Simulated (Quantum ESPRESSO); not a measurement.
# Cu(100), 5 layers against a metal electrode, stepped through the charge of the slab, part 2 of 4

What law, if any, do the results for Cu(100), 5 layers against a metal electrode follow against the charge of the slab?

Quantum ESPRESSO 7.5; plane-wave DFT, PBE, GBRV ultrasoft pseudopotentials.

So far. Step 2 (Relaxing cell and ions of the reference):  The last row is no step: it is a fresh SCF in the final cell with a new plane-wave basis, -1 meV from the row before.

### Step 3. Relaxing the ions of the reference

What the set-up leaves free in this member is relaxed.

System of this step: Cu(100), 5 layers. The cell holds 5 atoms: 5 Cu. Cell: a = 2.560 Å, b = 2.560 Å, c = 22.283 Å, α = 90.0°, β = 90.0°, γ = 90.0°. It derives from Cu. Vacuum lies along c.

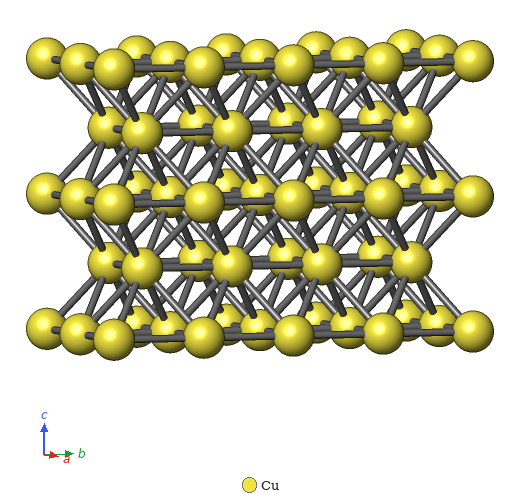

The cell of this step (copper yellow). 2×4×1 cells are drawn. Some periodic images of atoms are drawn too.

Input file ref.relax.in:

```
&control
  prefix = 'ref.relax'
  outdir = './out'
  pseudo_dir = './pseudo'
  nstep = 40
  forc_conv_thr = 0.001
  calculation = 'relax'
/
&system
  ibrav = 0
  nat = 5
  ntyp = 1
  ecutwfc = 40
  ecutrho = 200
  occupations = 'smearing'
  smearing = 'mv'
  degauss = 0.02
/
&electrons
  conv_thr = 1e-08
  mixing_beta = 0.4
  electron_maxstep = 120
  mixing_mode = 'local-TF'
/
&ions
/
ATOMIC_SPECIES
  Cu  63.5460  cu_pbe_v1.2.uspp.F.UPF
CELL_PARAMETERS angstrom
  2.55984472099479 0.00000000000000 0.00000000000000
  0.00000000000000 2.55984472099479 0.00000000000000
  0.00000000000000 0.00000000000000 22.28257990327977
ATOMIC_POSITIONS crystal
  Cu  0.000000000000 0.000000000000 0.337533753375
  Cu  0.500000000000 0.500000000000 0.418766876688
  Cu  0.000000000000 0.000000000000 0.500000000000 0 0 0
  Cu  0.500000000000 0.500000000000 0.581233123312
  Cu  0.000000000000 0.000000000000 0.662466246625
K_POINTS automatic
  12 12 1 0 0 0
```

Launch:

```bash
$ OMP_NUM_THREADS=1 mpirun -n 4 pw.x -nk 4 -in ref.relax.in > ref.relax.out
```

Output:

```text
[banner, memory and clock lines left out]
Program PWSCF v.7.5 starts

          URL

     Message from routine setup:
     using ibrav=0 with symmetry is DISCOURAGED, use correct ibrav instead

     G-vector sticks info

     bravais-lattice index     =            0
     lattice parameter (alat)  =       4.8374  a.u.
     unit-cell volume          =     985.3473 (a.u.)^3
     number of atoms/cell      =            5
     number of atomic types    =            1
     number of electrons       =        95.00
     number of Kohn-Sham states=           58
     kinetic-energy cutoff     =      40.0000  Ry
     charge density cutoff     =     200.0000  Ry
     scf convergence threshold =      1.0E-08
     mixing beta               =       0.4000
     number of iterations used =            8  local-TF  mixing
     energy convergence thresh.=      1.0E-04
     force convergence thresh. =      1.0E-03
     Exchange-correlation= SLA  PW   PBE  PBE
                           (   1   4   3   4   0   0   0)
     nstep                     =           40

     celldm(1)=   4.837405  celldm(2)=   0.000000  celldm(3)=   0.000000
     celldm(4)=   0.000000  celldm(5)=   0.000000  celldm(6)=   0.000000

     crystal axes: (cart. coord. in units of alat)
               a(1) = (   1.000000   0.000000   0.000000 )
               a(2) = (   0.000000   1.000000   0.000000 )
               a(3) = (   0.000000   0.000000   8.704661 )

     reciprocal axes: (cart. coord. in units 2 pi/alat)
               b(1) = (  1.000000  0.000000  0.000000 )
               b(2) = (  0.000000  1.000000  0.000000 )
               b(3) = (  0.000000  0.000000  0.114881 )

     PseudoPot. # 1 for Cu read from file:
     ./pseudo/cu_pbe_v1.2.uspp.F.UPF
     Pseudo is Ultrasoft + core correction, Zval = 19.0
     Generated by new atomic code, or converted to UPF format
     Using radial grid of  867 points,  6 beta functions with:
                l(1) =   0
                l(2) =   0
                l(3) =   1
                l(4) =   1
                l(5) =   2
                l(6) =   2
     Q(r) pseudized with  8 coefficients,  rinner =    1.150   1.150   1.150
                                                       1.150   1.150

     atomic species   valence    mass     pseudopotential
     Cu               19.00    63.54600     Cu( 1.00)

     16 Sym. Ops., with inversion, found

   Cartesian axes

     site n.     atom                  positions (alat units)
         1        Cu     tau(   1) = (   0.0000000   0.0000000   2.9381168  )
         2        Cu     tau(   2) = (   0.5000000   0.5000000   3.6452236  )
         3        Cu     tau(   3) = (   0.0000000   0.0000000   4.3523304  )
         4        Cu     tau(   4) = (   0.5000000   0.5000000   5.0594372  )
         5        Cu     tau(   5) = (   0.0000000   0.0000000   5.7665439  )

     number of k points=    28  Marzari-Vanderbilt smearing, width (Ry)=  0.0200
                       cart. coord. in units 2pi/alat
        k(    1) = (   0.0000000   0.0000000   0.0000000), wk =   0.0138889
        k(    2) = (   0.0000000   0.0833333   0.0000000), wk =   0.0555556
        k(    3) = (   0.0000000   0.1666667   0.0000000), wk =   0.0555556
        k(    4) = (   0.0000000   0.2500000   0.0000000), wk =   0.0555556
        k(    5) = (   0.0000000   0.3333333   0.0000000), wk =   0.0555556
        k(    6) = (   0.0000000   0.4166667   0.0000000), wk =   0.0555556
        k(    7) = (   0.0000000  -0.5000000   0.0000000), wk =   0.0277778
        k(    8) = (   0.0833333   0.0833333   0.0000000), wk =   0.0555556
        k(    9) = (   0.0833333   0.1666667   0.0000000), wk =   0.1111111
        k(   10) = (   0.0833333   0.2500000   0.0000000), wk =   0.1111111
        k(   11) = (   0.0833333   0.3333333   0.0000000), wk =   0.1111111
        k(   12) = (   0.0833333   0.4166667   0.0000000), wk =   0.1111111
        k(   13) = (   0.0833333  -0.5000000   0.0000000), wk =   0.0555556
        k(   14) = (   0.1666667   0.1666667   0.0000000), wk =   0.0555556
        k(   15) = (   0.1666667   0.2500000   0.0000000), wk =   0.1111111
        k(   16) = (   0.1666667   0.3333333   0.0000000), wk =   0.1111111
        k(   17) = (   0.1666667   0.4166667   0.0000000), wk =   0.1111111
        k(   18) = (   0.1666667  -0.5000000   0.0000000), wk =   0.0555556
        k(   19) = (   0.2500000   0.2500000   0.0000000), wk =   0.0555556
        k(   20) = (   0.2500000   0.3333333   0.0000000), wk =   0.1111111
        k(   21) = (   0.2500000   0.4166667   0.0000000), wk =   0.1111111
        k(   22) = (   0.2500000  -0.5000000   0.0000000), wk =   0.0555556
        k(   23) = (   0.3333333   0.3333333   0.0000000), wk =   0.0555556
        k(   24) = (   0.3333333   0.4166667   0.0000000), wk =   0.1111111
        k(   25) = (   0.3333333  -0.5000000   0.0000000), wk =   0.0555556
        k(   26) = (   0.4166667   0.4166667   0.0000000), wk =   0.0555556
        k(   27) = (   0.4166667  -0.5000000   0.0000000), wk =   0.0555556
        k(   28) = (  -0.5000000  -0.5000000   0.0000000), wk =   0.0138889

     Dense  grid:    47105 G-vectors     FFT dimensions: (  24,  24, 192)

     Smooth grid:    33701 G-vectors     FFT dimensions: (  20,  20, 180)

     Initial potential from superposition of free atoms

     starting charge      90.0000, renormalised to      95.0000

     negative rho (up, down):  1.485E-04 0.000E+00
     Starting wfcs are   65 randomized atomic wfcs

     per-process dynamical memory:    68.1 Mb

     Self-consistent Calculation

     iteration #  1     ecut=    40.00 Ry     beta= 0.40
     Davidson diagonalization with overlap
     ethr =  1.00E-02,  avg # of iterations =  7.4

     negative rho (up, down):  4.466E-02 0.000E+00

     total energy              =   -2012.54321521 Ry
     estimated scf accuracy    <      61.11727712 Ry

     iteration #  2     ecut=    40.00 Ry     beta= 0.40
     Davidson diagonalization with overlap
     ethr =  1.00E-02,  avg # of iterations =  3.2

     negative rho (up, down):  1.504E-02 0.000E+00

     total energy              =   -2018.79660128 Ry
     estimated scf accuracy    <       0.34064293 Ry

     iteration #  3     ecut=    40.00 Ry     beta= 0.40
     Davidson diagonalization with overlap
     ethr =  3.59E-04,  avg # of iterations =  5.5

     negative rho (up, down):  1.994E-03 0.000E+00

     total energy              =   -2018.82058971 Ry
     estimated scf accuracy    <       0.18283089 Ry

     iteration #  4     ecut=    40.00 Ry     beta= 0.40
     Davidson diagonalization with overlap
[...]
-66.0711 -66.0429 -66.0414 -66.0068 -66.0021 -65.9827 -65.6512 -65.6512
   -65.6216 -65.6216 -65.6094 -65.6094  -3.6561  -2.6887  -1.3056  -0.3871
    -0.2770  -0.0250   0.2998   0.6729   0.6757   0.9156   0.9630   1.1292
     1.1421   1.1429   1.1817   1.3839   1.4163   1.4776   1.5261   1.8322
     1.8916   1.9142   1.9585   2.1922   2.2198   2.2903   2.3962   2.4173
     3.5532   5.6337   7.3537   9.3700   9.9926  10.0524  10.6426  11.2384
    12.3776  12.8100

          k = 0.0000 0.3333 0.0000 (  4228 PWs)   bands (ev):

  -108.6781-108.6780-108.6233-108.2358-108.2358 -66.0946 -66.0880 -66.0782
   -66.0710 -66.0410 -66.0402 -66.0164 -66.0035 -65.9823 -65.6649 -65.6649
   -65.6206 -65.6206 -65.6084 -65.6084  -2.6655  -1.8994  -0.9797  -0.3483
    -0.0967   0.2049   0.5815   0.6681   0.8770   0.9270   0.9777   1.0820
     1.0957   1.1803   1.2014   1.3426   1.3621   1.5096   1.5456   1.7465
     1.8907   2.1052   2.1723   2.1910   2.2916   2.3408   2.4008   2.4850
     4.2736   6.4229   7.8006   8.2889   9.1672  10.4279  10.4870  11.1295
    11.6648  12.5146

          k = 0.0000 0.4167 0.0000 (  4224 PWs)   bands (ev):

  -108.6772-108.6771-108.6226-108.2350-108.2350 -66.1048 -66.0971 -66.0828
   -66.0679 -66.0396 -66.0394 -66.0222 -66.0049 -65.9821 -65.6749 -65.6749
   -65.6199 -65.6199 -65.6076 -65.6076  -1.6411  -1.2958  -0.8739  -0.4154
    -0.1350   0.4508   0.6455   0.7372   0.8530   0.9962   1.0003   1.0307
     1.0808   1.1894   1.1945   1.2429   1.3484   1.6674   1.7968   1.8934
     2.1164   2.1935   2.2178   2.3543   2.3626   2.5797   2.6765   2.9992
     4.6560   5.1730   7.1521   7.6193   8.9632   9.7433  10.8445  11.8707
    12.4708  12.6737

          k = 0.0000-0.5000 0.0000 (  4230 PWs)   bands (ev):

  -108.6768-108.6768-108.6223-108.2347-108.2347 -66.1086 -66.1006 -66.0847
   -66.0665 -66.0391 -66.0390 -66.0240 -66.0056 -65.9820 -65.6786 -65.6786
   -65.6196 -65.6196 -65.6073 -65.6073  -1.0856  -1.0309  -0.9014  -0.4601
    -0.2859   0.6214   0.6481   0.7125   0.8140   0.9672   0.9765   1.0070
     1.1006   1.1995   1.2056   1.3141   1.3476   1.6360   1.8967   1.9244
     2.1330   2.2806   2.2948   2.3063   2.3723   3.3017   3.4877   3.6559
     3.8151   3.8218   6.9745   7.3544   8.7847   9.6143  11.0824  12.1250
    12.4991  13.6050

          k = 0.0833 0.0833 0.0000 (  4145 PWs)   bands (ev):

  -108.6813-108.6808-108.6257-108.2386-108.2386 -66.0858 -66.0725 -66.0502
   -66.0491 -66.0487 -66.0471 -66.0017 -65.9867 -65.9866 -65.6271 -65.6271
   -65.6270 -65.6270 -65.6111 -65.6111  -4.7576  -3.6875  -2.0253  -0.7928
    -0.7011  -0.2927  -0.0295   0.4153   0.7574   0.9796   1.0294   1.0626
     1.0988   1.2503   1.3034   1.5501   1.6501   1.7429   1.7789   1.8023
     1.8323   1.9015   2.1094   2.2114   2.2579   2.3043   2.3590   2.4359
     2.6828   4.3468   5.7068   8.2924   8.8186   9.5632  11.2483  12.1373
    14.5492  14.7776

          k = 0.0833 0.1667 0.0000 (  4178 PWs)   bands (ev):

  -108.6804-108.6800-108.6250-108.2378-108.2378 -66.0833 -66.0735 -66.0595
   -66.0593 -66.0484 -66.0468 -66.0014 -65.9955 -65.9864 -65.6371 -65.6371
   -65.6263 -65.6263 -65.6103 -65.6102  -4.2726  -3.2331  -1.6486  -0.5166
    -0.4805  -0.1653   0.0806   0.4672   0.6896   0.9888   1.0010   1.0793
     1.0855   1.1128   1.2701   1.4739   1.5437   1.6647   1.6775   1.7642
     1.7895   1.8679   2.0715   2.0998   2.2034   2.2822   2.3836   2.4327
     3.1488   4.9774   6.4880   8.7615   9.3238  10.0069  11.7320  12.4964
    13.0290  14.1654

          k = 0.0833 0.2500 0.0000 (  4196 PWs)   bands (ev):

  -108.6791-108.6788-108.6240-108.2366-108.2366 -66.0830 -66.0771 -66.0711
   -66.0708 -66.0468 -66.0456 -66.0066 -66.0021 -65.9860 -65.6509 -65.6509
   -65.6253 -65.6253 -65.6092 -65.6092  -3.5023  -2.5426  -1.1813  -0.2844
    -0.2067   0.0106   0.3099   0.6015   0.6248   0.8147   0.9496   1.1267
     1.1309   1.1738   1.2293   1.3442   1.4177   1.4608   1.5974   1.7446
     1.8440   1.9298   2.0285   2.0882   2.1797   2.3264   2.3969   2.5254
     3.7622   5.8253   7.5562   9.5282  10.1594  10.2091  10.7848  11.3831
    12.5382  12.9535

          k = 0.0833 0.3333 0.0000 (  4217 PWs)   bands (ev):

  -108.6778-108.6776-108.6230-108.2355-108.2355 -66.0937 -66.0876 -66.0776
   -66.0705 -66.0452 -66.0442 -66.0161 -66.0035 -65.9857 -65.6646 -65.6646
   -65.6243 -65.6243 -65.6081 -65.6081  -2.5269  -1.7678  -0.8742  -0.2647
     0.0006   0.1698   0.5432   0.5814   0.7884   0.8722   0.9537   1.0133
     1.0527   1.2004   1.2733   1.3494   1.4019   1.4790   1.5471   1.7868
     1.9841   2.0295   2.1234   2.1761   2.2372   2.3584   2.3684   2.8267
     4.5069   6.6343   7.9224   8.4680   9.2917  10.5554  10.6411  11.2949
    11.8111  12.6457

          k = 0.0833 0.4167 0.0000 (  4225 PWs)   bands (ev):

  -108.6768-108.6768-108.6223-108.2347-108.2347 -66.1039 -66.0969 -66.0818
   -66.0674 -66.0441 -66.0432 -66.0217 -66.0051 -65.9855 -65.6746 -65.6746
   -65.6236 -65.6236 -65.6073 -65.6073  -1.5277  -1.1828  -0.7822  -0.3493
    -0.0603   0.3805   0.5584   0.7005   0.8165   0.8345   0.9589   0.9964
     1.0475   1.1927   1.2265   1.3453   1.3677   1.6806   1.7233   1.9216
     2.0579   2.1407   2.2184   2.2697   2.3403   2.7385   2.7799   3.4398
     4.9500   5.3308   7.2432   7.7698   9.0599   9.8862  10.9709  12.0261
    12.5979  12.8324

          k = 0.0833-0.5000 0.0000 (  4234 PWs)   bands (ev):

  -108.6765-108.6765-108.6220-108.2344-108.2344 -66.1078 -66.1004 -66.0836
   -66.0661 -66.0437 -66.0428 -66.0235 -66.0057 -65.9854 -65.6783 -65.6782
   -65.6233 -65.6233 -65.6071 -65.6071  -0.9805  -0.9389  -0.8047  -0.4011
    -0.2363   0.5401   0.5726   0.6543   0.8006   0.8143   0.9604   0.9718
     1.1073   1.1204   1.2905   1.3393   1.3500   1.7319   1.7899   2.0209
     2.0320   2.1929   2.2218   2.2929   2.3718   3.6201   3.7606   3.7672
     4.0592   4.1071   7.0587   7.4943   8.8712   9.7526  11.1927  12.2638
    12.6447  13.7566

          k = 0.1667 0.1667 0.0000 (  4187 PWs)   bands (ev):

  -108.6795-108.6791-108.6242-108.2369-108.2369 -66.0807 -66.0733 -66.0600
   -66.0600 -66.0572 -66.0565 -66.0014 -65.9954 -65.9951 -65.6365 -65.6365
   -65.6362 -65.6362 -65.6095 -65.6095  -3.7999  -2.7906  -1.2855  -0.2939
    -0.2398  -0.0248   0.1668   0.4561   0.5684   0.7521   0.9355   1.1299
     1.1966   1.2013   1.2910   1.3284   1.4431   1.5456   1.6130   1.7413
     1.7667   1.9400   1.9894   2.0200   2.1983   2.2231   2.4205   2.5715
     3.6243   5.5414   7.1554   9.2299   9.8269  10.4513  12.2154  12.8939
    12.9983  14.2102

          k = 0.1667 0.2500 0.0000 (  4202 PWs)   bands (ev):

  -108.6782-108.6780-108.6232-108.2358-108.2358 -66.0803 -66.0751 -66.0714
   -66.0698 -66.0574 -66.0565 -66.0064 -66.0023 -65.9949 -65.6501 -65.6501
   -65.6353 -65.6353 -65.6084 -65.6084  -3.0576  -2.1275  -0.8510  -0.0848
    -0.0263   0.1619   0.3378   0.4400   0.4975   0.5806   0.8891   1.0358
     1.1236   1.3076   1.3194   1.3446   1.4354   1.5268   1.6033   1.6858
     1.8164   1.8933   1.9591   2.0029   2.2442   2.2762   2.4082   2.8891
     4.2713   6.3584   8.1379  10.0003  10.6113  10.6581  11.2097  11.7687
    13.0191  13.3752

          k = 0.1667 0.3333 0.0000 (  4218 PWs)   bands (ev):

  -108.6769-108.6768-108.6222-108.2347-108.2347 -66.0913 -66.0866 -66.0758
   -66.0690 -66.0562 -66.0550 -66.0159 -66.0039 -65.9948 -65.6638 -65.6638
   -65.6343 -65.6343 -65.6074 -65.6074  -2.1402  -1.4048  -0.5988  -0.0796
     0.0614   0.2576   0.3524   0.4634   0.6103   0.6498   0.8755   0.9626
     1.0219   1.3200   1.3368   1.3913   1.4519   1.5374   1.5942   1.8984
     1.9455   1.9814   2.0849   2.1415   2.3191   2.3273   2.5398   3.3928
     5.1001   7.2247   8.2603   8.9763   9.6685  10.9362  11.1033  11.7890
    12.2501  13.0373

          k = 0.1667 0.4167 0.0000 (  4220 PWs)   bands (ev):

  -108.6760-108.6760-108.6215-108.2339-108.2339 -66.1015 -66.0964 -66.0792
   -66.0661 -66.0552 -66.0536 -66.0217 -66.0056 -65.9948 -65.6738 -65.6738
   -65.6336 -65.6336 -65.6067 -65.6067  -1.2405  -0.8807  -0.5491  -0.2193
[key lines of the parts left out:]
total energy              =   -2018.82221052 Ry
the Fermi energy is     3.8644 ev
convergence has been achieved in  14 iterations
```

Elapsed: 2.2 min, on 4 MPI ranks of Intel Xeon Platinum 8488C (Sapphire Rapids), shared host; peak memory 0.56 GiB.

The steps of the relaxation:

| step | energy less that of the first step (eV) | largest force (eV/Å) |
| --- | --- | --- |
| 1 | 0.0000 | 0.2284 |
| 2 | -0.0028 | 0.1829 |
| 3 | -0.0053 | 0.1358 |
| 4 | -0.0076 | 0.0577 |
| 5 | -0.0083 | 0.0097 |

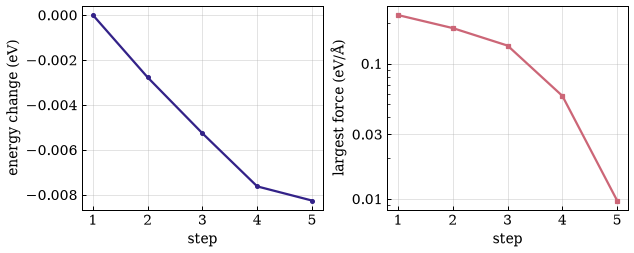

Energy and largest force along the relaxation.

The atoms that moved most (Å):

| atom | dx | dy | dz | length |
| --- | --- | --- | --- | --- |
| Cu2 | 0.000 | 0.000 | -0.024 | 0.024 |
| Cu4 | 0.000 | 0.000 | 0.024 | 0.024 |
| Cu5 | 0.000 | 0.000 | -0.017 | 0.017 |
| Cu1 | 0.000 | 0.000 | 0.017 | 0.017 |

The relaxation lowers the energy by 2 meV an atom. On the free atoms the largest force ends at 0.010 eV/Å.

This step gave:

* free energy: -27467.4755 eV
* Fermi energy: 3.867 eV

[end of part 2 of 4]

[Logs are printed without paths, hosts, clocks, repeated set-up lines and the standing remarks that a program may print on its own settings, such as how far it seeks lower states.]

[Hosts, paths, dates, database ids (printed as entryN), source tags and the programs' standing remarks are cut or masked in the printed files.]

[Maps of the electrostatic potential energy from the unnamed code leave out the sawtooth potential of an applied field or a dipole correction, so their vacuum need not be flat; planar profiles and work functions include it.]
